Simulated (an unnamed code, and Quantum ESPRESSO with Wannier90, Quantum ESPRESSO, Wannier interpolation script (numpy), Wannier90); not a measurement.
**1T BiTeBr monolayer: Hall conductivities by two programs**

The same cell of 1T BiTeBr monolayer goes through two programs. Which numbers are robust?

Main program and level: unnamed code, and Quantum ESPRESSO with Wannier90; PBE, plane waves, spinors with spin–orbit coupling; Wannier interpolation.

## (1) The starting structure

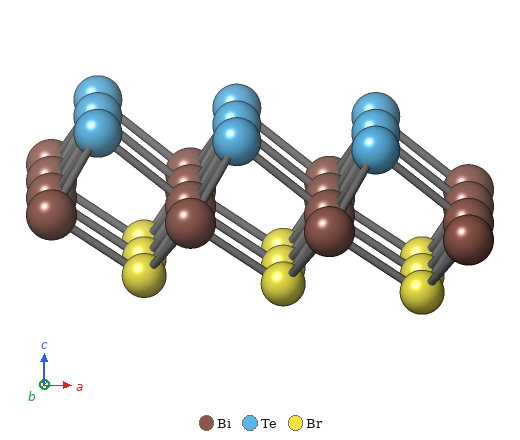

The cell as given, nearly edge on (bismuth brown, tellurium blue, bromine yellow). 3×3×1 cells are drawn. Some periodic images of atoms are drawn too.

The cell holds 3 atoms: 1 Bi, 1 Te and 1 Br. Its edges and angles: a = 3.800 Å, b = 3.800 Å, c = 16.190 Å, α = 90.0°, β = 90.0°, γ = 120.0°. own sheet built from covalent radii, 13 A of vacuum; start for a relaxation. Vacuum lies along c.

 

## (2) Coarse relaxation

The built sheet is only a guess, so atoms and in-plane cell are relaxed first, cheaply: no spin–orbit coupling and a coarse mesh. The height of the cell is held.

Input file input.yaml:

```yaml
crystal:
  lattice:
    - [3.80044, 0.0, 0.0]
    - [-1.90022, 3.291278, 0.0]
    - [0.0, 0.0, 16.19]
  atoms:
    - { symbol: Bi, position: [0.0, 0.0, 0.49381364] }
    - { symbol: Te, position: [0.33333333, 0.66666667, 0.60152921] }
    - { symbol: Br, position: [0.66666667, 0.33333333, 0.40465716] }
kpoints:
  mp_grid: { grid: [5, 5, 1] }
scf:
  occupations: { method: fermi_dirac, width: 0.05 }
  max_iter: 100
hamiltonian:
  xc: pbe
relax:
  adjacent_minimum: "off"
  f_tol: 0.05
  max_steps: 40
  cell: { fix: [c, alpha, beta] }
```

Run with:

```
dft run input.yaml --threads 4 --pin off --max-ram 10240MiB --backend cpu --events-out ev --progress --plain --runs-dir out
```

Numbers of over 12 decimals in the logs are rounded to 6 here.

What it wrote:

```text
Engine: dft, x86_64-unknown-linux-gnu
Pseudopotentials: kind: paw
Pseudopotential: Bi, paw, valence charge 15, recommended cutoff 420 eV (normal), Bi.paw
Pseudopotential: Te, paw, valence charge 16, recommended cutoff 420 eV (normal), Te.paw
Pseudopotential: Br, paw, valence charge 7, recommended cutoff 420 eV (normal), Br.paw
Functional definition: PBE
  parameter kappa = 0.804
[...]
F+E_penalty+E_count = -22161.17569096 eV   max|allowed force component| = 9.285e-3 eV/Å   (the final SCF, on the basis selected at the relaxed cell)
  cell:  # Å, volume = 264.3551 Å³
    - [4.342153, 0.0, 0]
    - [-2.171076, 3.760415, 0]
    - [0, 0, 16.19]
  atoms:
    - { symbol: Bi, position: [0, 0, 0.501705] }
    - { symbol: Te, position: [0.333333, 0.666667, 0.609545] }
    - { symbol: Br, position: [0.666667, 0.333333, 0.388751] }
[key lines of the parts left out:]
SCF converged after 7 iterations
Free energy (F): -22161.175691 eV
Fermi energy:    -0.591291 eV
P = ⅓ Tr σ = 0.0347 GPa (0.347 kbar)
```

Elapsed: 15 s, on 4 threads of Intel Xeon Platinum 8375C at 2.90GHz (Ice Lake), shared host; peak memory 0.59 GiB.

The steps of the relaxation:

```tsv
step	energy less that of the first step (eV)	largest force component (eV/Å)	pressure (GPa)	volume (Å³)
1	0.0000	5.2998	12.18	202.51
2	-1.6248	2.3926	6.64	210.35
3	-2.4341	0.8114	2.60	230.94
4	-2.6641	0.2712	0.78	252.43
5	-2.6902	0.0573	0.08	260.71
6	-2.6907	0.0122	0.00	261.83
7*	-2.7053	0.0121	0.11	261.83
8	-2.7067	0.0093	0.04	264.36
9*	-2.7068	0.0093	0.03	264.36
```

Relaxation steps marked * repeat the geometry before them on a plane-wave basis chosen anew for their cell, so energy and pressure can jump there.

The run keeps the 6 symmetry operations that it works with, so distortions that break them were not tested.

```tsv
cell as run	before	after	change
a (Å)	3.800	4.342	+14.3 %
b (Å)	3.800	4.342	+14.3 %
```

The atoms that moved most (Å, along periodic axes as changes of fractional coordinates times the final cell, across vacuum about the mean position):

```tsv
atom	dx	dy	dz	length
Br3	0.000	0.000	-0.258	0.258
Te2	0.000	0.000	0.130	0.130
Bi1	0.000	0.000	0.128	0.128
```

The relaxed structure:

```xyz
3
Lattice="4.3422 0.0000 0.0000 -2.1711 3.7604 0.0000 0.0000 0.0000 16.1900" Properties=species:S:1:pos:R:3
Bi    0.0000    0.0000    8.1226
Te    0.0000    2.5069    9.8685
Br    2.1711    1.2535    6.2939
```

## (3) Relaxation

A finer mesh and a tighter force limit carry the relaxation on; a new start also renews the basis for the changed cell.

Input file input.yaml:

```yaml
crystal:
  lattice:
    - [4.3421528303, 0.0, 0.0]
    - [-2.1710764152, 3.7604146582, 0.0]
    - [0.0, 0.0, 16.19]
  atoms:
    - { symbol: Bi, position: [0.0, 0.0, 0.5017046261] }
    - { symbol: Te, position: [0.3333333333, 0.6666666667, 0.6095445846] }
    - { symbol: Br, position: [0.6666666667, 0.3333333333, 0.3887507993] }
kpoints:
  mp_grid: { grid: [6, 6, 1] }
scf:
  occupations: { method: fermi_dirac, width: 0.05 }
  max_iter: 100
hamiltonian:
  xc: pbe
relax:
  adjacent_minimum: "off"
  f_tol: 0.01
  max_steps: 60
  cell: { fix: [c, alpha, beta] }
```

What it wrote:

```text
[...]
Crystal: 3 atoms, lattice volume = 264.355 Å³
Basis set: ecut = 420 eV, 5209 PW (Γ), exchange–correlation on 60×60×240 points (8 copies of the dense FFT grid, shifted against one another)
Bands: 23, of which v1, the nominal top of the filled ones, is band 19 counted from 1 (18 counted from 0)
Symmetry: 6 space group operations
[...]
k-points: 7 of 36 (time reversal used)
[...]
0.000000      -0.000000       0.005154
  P = ⅓ Tr σ = 0.0055 GPa (0.055 kbar)
--- Relaxed structure (3 steps of the walk, 3 accepted, 1 SCFs on fresh bases) ---
[...]
cell:  # Å, volume = 265.1225 Å³
    - [4.348451, 2.8909207708254466e-11, 0]
    - [-2.174225, 3.765869, 0]
    - [0, 0, 16.19]
  atoms:
    - { symbol: Bi, position: [0, 0, 0.501518] }
    - { symbol: Te, position: [0.333333, 0.666667, 0.609350] }
    - { symbol: Br, position: [0.666667, 0.333333, 0.389133] }
[key lines of the parts left out:]
SCF converged after 7 iterations
Free energy (F): -22161.183411 eV
Fermi energy:    -0.589521 eV
```

Elapsed: 3.9 s, on 4 threads; peak memory 0.58 GiB.

The steps of the relaxation:

```tsv
step	energy less that of the first step (eV)	largest force component (eV/Å)	pressure (GPa)	volume (Å³)
1	0.0000	0.0349	0.02	264.36
2	-0.0001	0.0192	0.00	264.85
3	-0.0001	0.0040	0.01	265.12
4*	-0.0001	0.0040	0.01	265.12
```

Relaxation steps marked * repeat the geometry before them on a plane-wave basis chosen anew for their cell, so energy and pressure can jump there.

Forces are held to the 6 operations that the run works with; a distortion that breaks them can't arise in this run.

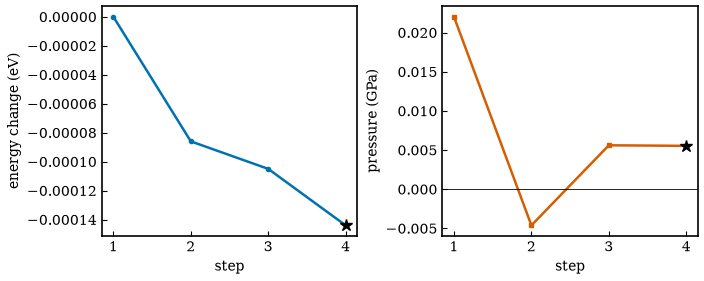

Energy and pressure along the relaxation. Stars mark steps on a basis chosen anew.

```tsv
cell as run	before	after	change
a (Å)	4.342	4.348	+0.1 %
b (Å)	4.342	4.348	+0.1 %
```

The relaxed structure:

```
Bi Te Br
1.0
     4.34845    0.00000    0.00000
    -2.17423    3.76587    0.00000
     0.00000    0.00000   16.19000
Bi Te Br
1 1 1
Cartesian
  0.0000 0.0000 8.1196
  0.0000 2.5106 9.8654
  2.1742 1.2553 6.3001
```

The relaxations use PAW potentials, the runs below norm-conserving ones.

## (4) Self-consistent run, the unnamed code

A spin Hall current needs spin–orbit coupling here, so the states are spinors from the start. The run fixes the density and the energy scale for the windows of the Wannier step. A path through the zone is solved too, as a test for the model.

Input file input.yaml:

```yaml
crystal:
  lattice:
    - [4.3484505745, 0.0, 0.0]
    - [-2.1742252873, 3.7658686646, 0.0]
    - [0.0, 0.0, 16.19]
  atoms:
    - { symbol: Bi, position: [0.0, 0.0, 0.5015177053] }
    - { symbol: Te, position: [0.3333333333, 0.6666666667, 0.6093496451] }
    - { symbol: Br, position: [0.6666666667, 0.3333333333, 0.3891326596] }
kpoints:
  mp_grid: { grid: [6, 6, 1] }
  band_path:
    path:
      - [0.0, 0.0, 0.0]
      - [0.5, 0.0, 0.0]
      - [0.3333333333, 0.3333333333, 0.0]
      - [0.0, 0.0, 0.0]
    npoints: 15
scf:
  occupations: { method: fermi_dirac, width: 0.05 }
  n_extra_bands: 8
  max_iter: 120
hamiltonian:
  xc: pbe
  pseudopotentials: { kind: nc_fr }
magnetization:
  noncollinear: true
  spin_orbit: true
basis:
  ecutwfc: 870.0
output:
  write_bands: true
  eigenvalues: true
checkpoint:
  write: ck
```

What it wrote:

```text
Warning: basis.ecutwfc = 870 eV is below the records' recommended 1088.45545 eV, and the density's cutoff is lower with it unless basis.ecutrho_ratio is high enough to keep the records' density cutoff: compare with a run at a higher cutoff
[...]
k-point 0: bands = [... 34 lower, -1.4420, -1.4420, -1.2581, -1.2581, -0.3958, -0.3958, 1.1602, 1.1602, ... 4 higher]
  k-point 1: bands = [... 34 lower, -1.9444, -1.7723, -1.3198, -1.2723, 0.1758, 0.3127, 1.5518, 1.7860, ... 4 higher]
  k-point 2: bands = [... 34 lower, -2.1429, -2.0326, -1.7087, -1.7006, 0.5370, 0.8302, 1.9312, 2.2049, ... 4 higher]
  k-point 6: bands = [... 34 lower, -2.3013, -2.2425, -1.7870, -1.7080, 1.0201, 1.5989, 2.0167, 2.8495, ... 4 higher]
[key lines of the parts left out:]
SCF converged after 9 iterations
Magnetization: |M| = 0.0000 μB,  M = (+0.0000, +0.0000, +0.0000) μB
Free energy (F): -5501.089487 eV
Fermi energy:    -0.789965 eV
```

Run time: 46 s. Hardware: 4 threads; peak memory 2.8 GiB.

This step gave:

```yaml
fermi_energy: -0.7900 eV
gap_the_smaller_of_mesh_and_path: 0.794 eV
```

The run, held to time reversal, converged; its Fermi energy lies at -0.79 eV on this program's zero.

The cutoff lies under the one recommended for these potentials, to save time; total energies need not be converged at it.

## (5) Topological invariants

The run restarts from the converged density, follows the filled states over planes of the zone, and reads parities where the symmetry of the state allows it.

input.yaml, the sections that differ from step 4:

```yaml
kpoints:
  mp_grid: { grid: [6, 6, 1] }
checkpoint:
  read: ck
output:
  topological_invariants: true
# crystal, scf, hamiltonian, magnetization, basis: as in step 4
```

What it wrote:

```text
[...]
Crystal: 3 atoms, lattice volume = 265.122 Å³
Basis set: ecut = 870 eV, 15449 PW (Γ)
Bands: 46, of which v1, the nominal top of the filled ones, is band 38 counted from 1 (37 counted from 0)
Symmetry: 6 space group operations + 6 with time reversal
[...]
k-points: 7 of 36 (time reversal used)
[...]
--- Topological invariants of the lowest 38 bands, as many as the electrons (of this functional, at the state reached) ---
  two sampled axes: the sheet's index is ν = 0
  bands 38 and 39 are separated throughout the plane, as estimated from the states at the SCF's k-points
  smallest direct gap kept (no minimum is searched for): 0.8623 eV, known to 5.3e-4 eV, at k = (0.0000, 0.0000, 0.0000) in reciprocal vectors
  plane       ν
  k3 = 0      0
[key lines of the parts left out:]
Converged-ψ floor refinement (derivative, response, wavefunction or occupation consumer): ⟨swp⟩=8.9  Hψ=2388  notcnv=0
SCF converged after 3 iterations
Magnetization: |M| = 0.0000 μB,  M = (+0.0000, +0.0000, +0.0000) μB
Free energy (F): -5501.089487 eV
Fermi energy:    -0.789919 eV
```

Wall time 34 s (4 threads); peak memory 2.5 GiB.

Planes of the zone:

```tsv
normal	place	result
b3	centre	ν = 0
```

The Z₂ index is 0: no edge states are protected by time reversal.

## (6) Wannier functions

The dense sums are done on a tight-binding model made from this coarse mesh. The frozen window covers the Fermi energy, where the model has to be best; the outer window reaches high to give the trial orbitals states to project on.

Trial orbitals: Bi 6s, Bi 6p, Te 5s, Te 5p, Br 4s and Br 4p (24 spinor functions). The windows are counted from the Fermi energy of the run before: outer to 10.0 eV above it, frozen to 2.3 eV.

Edit input.yaml of step 5 so:

```diff
@@ -25,3 +25,14 @@
   read: ck
+  post_process_only: true
 output:
-  topological_invariants: true
+  wannier:
+    kmesh: [4, 4, 1]
+    projections:
+      - { species: Bi, l: s, shell: 6 }
+      - { species: Bi, l: p, shell: 6 }
+      - { species: Te, l: s, shell: 5 }
+      - { species: Te, l: p, shell: 5 }
+      - { species: Br, l: s, shell: 4 }
+      - { species: Br, l: p, shell: 4 }
+    seedname: w
+    disentanglement: { window: [-15.41, 9.21], frozen_window: [-15.41, 1.5] }
```

What it wrote:

```text
[...]
Crystal: 3 atoms, lattice volume = 265.122 Å³
Basis set: ecut = 870 eV, 15449 PW (Γ)
Bands: 46, of which v1, the nominal top of the filled ones, is band 38 counted from 1 (37 counted from 0)
Symmetry: 6 space group operations + 6 with time reversal
[...]
k-points: 7 of 36 (time reversal used)
Projection manifold: j_resolved (fully-relativistic pseudo-atomic orbitals)
[...]
--- Band table (eV; the first three rows and the last of 7) ---
  k-point 0: bands = [... 34 lower, -1.4420, -1.4420, -1.2581, -1.2581, -0.3958, -0.3958, 1.1602, 1.1602, ... 4 higher]
  k-point 1: bands = [... 34 lower, -1.9444, -1.7723, -1.3198, -1.2723, 0.1758, 0.3127, 1.5518, 1.7860, ... 4 higher]
  k-point 2: bands = [... 34 lower, -2.1429, -2.0326, -1.7087, -1.7006, 0.5370, 0.8302, 1.9312, 2.2049, ... 4 higher]
  k-point 6: bands = [... 34 lower, -2.3013, -2.2425, -1.7870, -1.7080, 1.0201, 1.5989, 2.0167, 2.8495, ... 4 higher]
[key lines of the parts left out:]
Magnetization: |M| = 0.0000 μB,  M = (+0.0000, +0.0000, +0.0000) μB
Free energy (F): -5501.089487 eV
Fermi energy:    -0.789965 eV
```

It took 61 s on 4 threads; peak memory 2.8 GiB.

The run warns that some states missed the solver's threshold; the test on the path below shows whether that reached the model.

The run wrote the overlaps, projections and energies for the next step.

## (7) Berry-phase sums

Now the model is summed over the zone. Several meshes show the convergence; the finer ones use the symmetry of the state to skip equivalent points.

A script picks the subspace from the projections, lowers the spread by a short descent, and takes spin and orbital operators from the orthonormalised projections. Pairs of states closer than 0.02 eV are damped in the spin and orbital sums (the key broadening serves the optics alone). Meshes are rounded to multiples of the Wannier mesh, and the results are averaged over the point group, which imposes its zeros and equalities. The tops of the windows are set anew from the energies on the Wannier mesh. The cell holds 16.2 Å along the normal, vacuum included. Logs give S/cm of that cell; tables and results give the sheet's conductance, and components with a current or field along the normal have no meaning.

Input file berry.in:

```
seed = w
model = projections
fermi_energy = -0.79439
temperature = 300
threads = 4
meshes = 44 44 1  92 92 1  140 140 1
reduce_mesh = true
outer_window = -15.41 8.63
frozen_window = -15.41 1.75
subspace_iterations = 15
spread_steps = 150
start = atomic
broadening = 0.1
plane = -0.5 -0.5 -0.0  1 0 0  0 1 0
plane_points = 61
bands_file = bands.tsv
path = 0 0 0  0.5 0 0  0.33333333 0.33333333 -0  0 0 0
check_window = 1.9
```

Run with:

```
python berry.py berry.in
```

What it wrote:

```text
Wannier interpolation of Berry-phase quantities

 bands 66, functions 24, k-points 16 (4 4 1), neighbours 8
 states in the outer window: 40 to 42; frozen: 20 to 22
 subspace: Omega_I = 32.0020 A^2 after 15 iterations; least singular value of the projections 6.36e-01; spread descent 150 steps; share on the trial orbitals 0.9952
 total spread 39.4242 A^2
   n      centre (A)                     spread (A^2)
   1   -0.1187    0.0258    8.7294     2.0424
   2   -0.0685    0.0552    8.7786     1.9002
   3   -0.3435    0.4348    7.8393     2.0536
   4   -0.1172    0.5313    7.7599     1.9104
   5    0.6071    0.1162    8.0565     2.0663
   6    0.2742    0.0261    8.1305     2.6141
[...]
sums are averaged over 12 operations of the point group (6 with time reversal)

 bands on the path within 1.9 eV of the Fermi level: miss against the run's own, r.m.s. 19.0 meV, largest 72 meV (738 levels)
 model ready after 2 s

 anomalous Hall conductivity at the Fermi level (S/cm)
   mesh            T = 0: yz          zx          xy    |  T: yz          zx          xy       seconds   points summed
   44   44    1          0.0         0.0         0.0  |         0.0         0.0         0.0       0.6      1936
   92   92    1          0.0         0.0         0.0  |         0.0         0.0         0.0       0.3       896
  140  140    1          0.0         0.0         0.0  |         0.0         0.0         0.0       0.6      1920
 mesh 44 44 1: spin Hall z:xy x:yz y:zx      -2.6      -0.5       1.6; orbital       0.2      17.5      18.4; Nernst   0.000   0.000   0.000
 mesh 92 92 1: spin Hall z:xy x:yz y:zx      -3.1      -0.5       1.6; orbital       0.4      17.6      18.7; Nernst   0.000   0.000   0.000
 mesh 140 140 1: spin Hall z:xy x:yz y:zx      -3.1      -0.5       1.6; orbital       0.4      17.6      18.7; Nernst   0.000   0.000   0.000
 largest part removed by the averaging on the shifted mesh 44 44 1 (noise of model and mesh): ahc 0, shc 0, ohc 1

 at the Fermi level, T = 300 K: states below 18.000, density of states 0.000 /eV a cell
[...]
plasma energies xx yy zz (eV):    0.000    0.000    0.000
[...]
spin Hall conductivity ((hbar/e) S/cm); rows current, columns field
   x         1.4        0.0        0.0
             0.0       -1.4       -0.5
             0.0       -1.6        0.0
   y         0.0       -1.4        0.5
            -1.4        0.0        0.0
             1.6        0.0        0.0
   z         0.0       -3.1        0.0
             3.1        0.0        0.0
             0.0        0.0        0.0
 orbital (atom-centred) Hall conductivity ((hbar/e) S/cm); rows current, columns field
   x         3.4        0.0        0.0
             0.0       -3.4       17.6
             0.0      -18.7        0.0
   y         0.0       -3.4      -17.6
            -3.4        0.0        0.0
            18.7        0.0        0.0
   z         0.0        0.4        0.0
            -0.4        0.0        0.0
             0.0        0.0        0.0
[...]
curvature map on 61 x 61 points: largest |Omega| x y z (A^2)        3.1        3.1        5.1

 done after 4 s
```

It took 4.7 s on 4 threads; peak memory 0.11 GiB.

The model follows the run's bands within 1.9 eV of the Fermi energy to 19 meV r.m.s. and 72 meV at worst, inside the 50 and 400 meV that were set as limits.

On the meshes from coarse to fine the spin Hall component z:xy at 300 K reads -0.011, -0.013 and -0.013 (hbar/e) e²/h. The value is small.

T = 300 K, mesh [140, 140, 1]. Table of spin Hall conductivity, z:xy by shift of the Fermi energy, zero at the neutral filling:

```tsv
shift of the Fermi energy (eV)	spin Hall conductivity, z:xy ((hbar/e) e²/h)
-1.4	0.328
-1.2	1.07
-1.0	1.37
-0.8	1.27
-0.6	1.67
-0.4	0.205
-0.2	-0.013
0.0	-0.013
0.2	-0.013
0.4	-0.094
0.6	0.00800
0.8	0.389
1.0	0.234
1.2	0.272
1.4	0.274
```

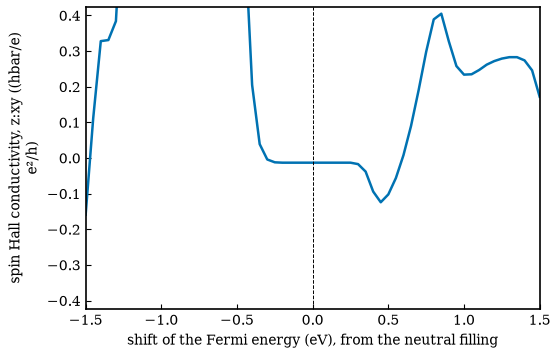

Spin Hall conductivity, z:xy against shift of the Fermi energy.

## (8) SCF on spinors, Quantum ESPRESSO

The second program starts from the same cell.

Input file scf.in:

```
&control
  calculation = 'scf', prefix = 'w', outdir = './tmp', pseudo_dir = './pseudo'
/
&system
  ibrav = 0, nat = 3, ntyp = 3
  ecutwfc = 68
  occupations = 'smearing', smearing = 'fd', degauss = 0.003675
  nbnd = 47
  noncolin = .true., lspinorb = .true.
/
&electrons
  conv_thr = 1e-09, mixing_beta = 0.4, mixing_mode = 'plain', electron_maxstep = 100
/
CELL_PARAMETERS angstrom
 4.34845057 0.00000000 0.00000000
 -2.17422529 3.76586866 -0.00000000
 0.00000000 -0.00000000 16.19000000
ATOMIC_SPECIES
 Bi 1.0 Bi.upf
 Te 1.0 Te.upf
 Br 1.0 Br.upf
ATOMIC_POSITIONS crystal
 Bi 0.00000000 0.00000000 0.50151771
 Te 0.33333333 0.66666667 0.60934965
 Br 0.66666667 0.33333333 0.38913266
K_POINTS automatic
 6 6 1 0 0 0
```

Run with:

```
OMP_NUM_THREADS=1 mpirun -n 4 pw.x -nk 4 -in scf.in > scf.out
```

What it wrote:

```text
[excerpt: banner, timings and solver notes left out]
Program PWSCF v.7.5 starts
     bravais-lattice index     =            0
     lattice parameter (alat)  =       8.2174  a.u.
     unit-cell volume          =    1789.1352 (a.u.)^3
     number of atoms/cell      =            3
     number of atomic types    =            3
     number of electrons       =        38.00
     number of Kohn-Sham states=           47
[...]
Called by electrons:
     Called by c_bands:
     Called by *egterg:
     Called by h_psi:
     General routines
     Parallel routines
=------------------------------------------------------------------------------=
   JOB DONE.
=------------------------------------------------------------------------------=
=------------------------------------------------------------------------------=
   JOB DONE.
=------------------------------------------------------------------------------=
[key lines of the parts left out:]
!    total energy              =    -404.98262152 Ry
the Fermi energy is    -0.7889 ev
convergence has been achieved in  11 iterations
```

Hardware: 4 MPI ranks.

Numbers from this step:

| Item | Value |
| --- | --- |
| Fermi energy | -0.7889 eV |

The run, held to time reversal, converged; its Fermi energy lies at -0.79 eV on this program's zero.

(Continued in part 2 of 2.)

[Logs and program files are shortened in this print: banners, set-up blocks, solver, clock and traceback lines can be left out without a mark of their own.]

[Logs are printed without paths, hosts, clocks, repeated set-up lines and the standing remarks that a program may print on its own settings, such as how far it seeks lower states.]

[Hosts, paths, dates, database ids (printed as entryN), source tags and the programs' standing remarks are cut or masked in the printed files.]

[Where a cell is said to come from a database of computed structures, the database is the Materials Project.]

[Lattice constants of own cells that a recipe calls measured were typed without a cited source.]
